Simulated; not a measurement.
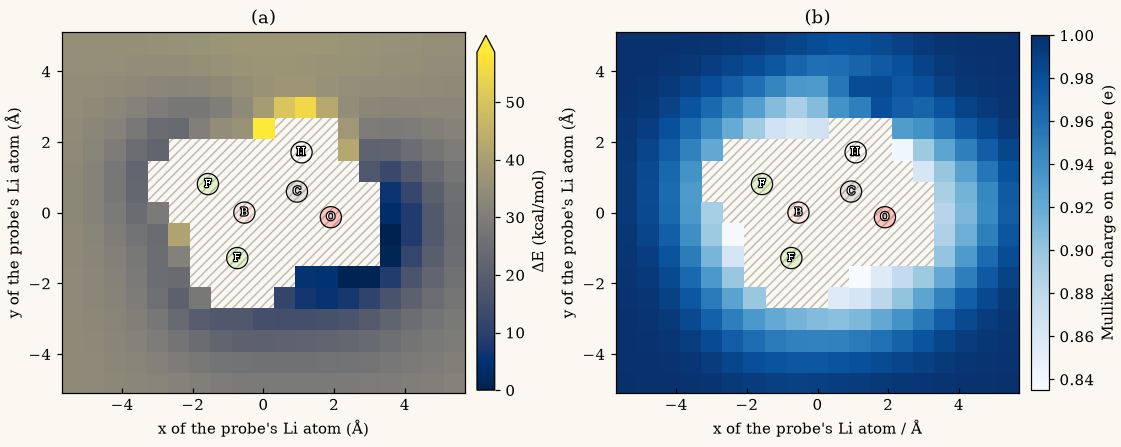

CHBF₂O (SMILES O=CB(F)F) with the probe Li+. The probe is moved over the molecule's main plane. First axis: x of the probe's Li atom. Second axis: y of the probe's Li atom. Nothing is relaxed (molecule and probe rigid). The grid has 19 × 17 points. At 68 points there is no value (left out of the scan, as a rule where atoms come close). Points are written as (first, second). Energies are in kcal/mol, from the lowest grid point. These are results of an electronic-structure code, RKS r2SCAN0-D4/def2-SVP, not measurements.

Panel (a) is the energy and panel (b) the computed Mulliken charge on the probe on the same grid.

The picture shows one coloured cell a grid point, labelled circles for the molecule's atoms, projected on the plane, one colour for all values above the top of the scale, hatched blanks where no value was computed.

How does the Mulliken charge on the probe vary over the map, and what is it at the lowest grid point?

Leaving out the highest fifth of the energies, it runs from 0.83 e at (1.2 Å, −1.8 Å) [nearest 1 O at 1.82 Å] to 1.00 e at (−5.4 Å, −4.8 Å). At the lowest grid point, (3.6 Å, −0.6 Å) [nearest 1 O at 1.76 Å], it is 0.89 e.

Timing: the run behind this (7 atoms in its input) needed 40 min (wall time) on one thread of Arm Neoverse N1. Command: `dft run input.yaml --threads 1 --pin off --max-ram 2560MiB --backend cpu --events-out ev --progress --plain --runs-dir out`. The host was shared, so the time is rough. The program was a development build.
